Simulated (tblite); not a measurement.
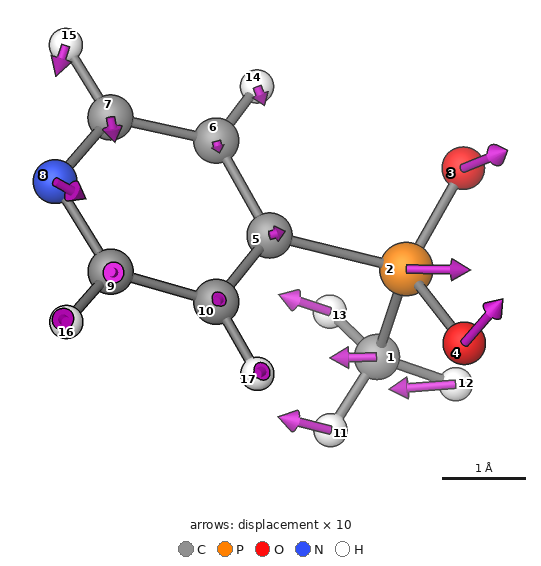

A relaxation of C$_{6}$H$_{7}$NO$_{2}$P (charge −1). The starting structure is drawn; purple arrows show the displacements, 10 times their true length. The two geometries are superimposed by the best rigid fit.

A ball-and-stick model, seen from a free direction.

These are results of tblite, GFN2-xTB geometry optimisation, gas phase, not measurements. 

What happened in the run?

The largest moves after the best rigid fit, 0.087 Å, are those of O3 and O4. By element the largest moves are O 0.087 Å, H 0.083 Å, P 0.080 Å, C 0.059 Å, N 0.052 Å. Near-neighbour distances that change, for instance: P2–C5 1.801 → 1.851 Å, C1–P2 1.825 → 1.869 Å, C7–N8 1.361 → 1.327 Å, P2–O4 1.514 → 1.489 Å. Bond angles that change, for instance: C1–P2–C5 102.2° → 97.1°, C1–P2–O4 105.3° → 109.6°, C1–P2–O3 106.3° → 109.8°. After 42 geometry steps the energy has fallen by 4.60 kcal/mol.
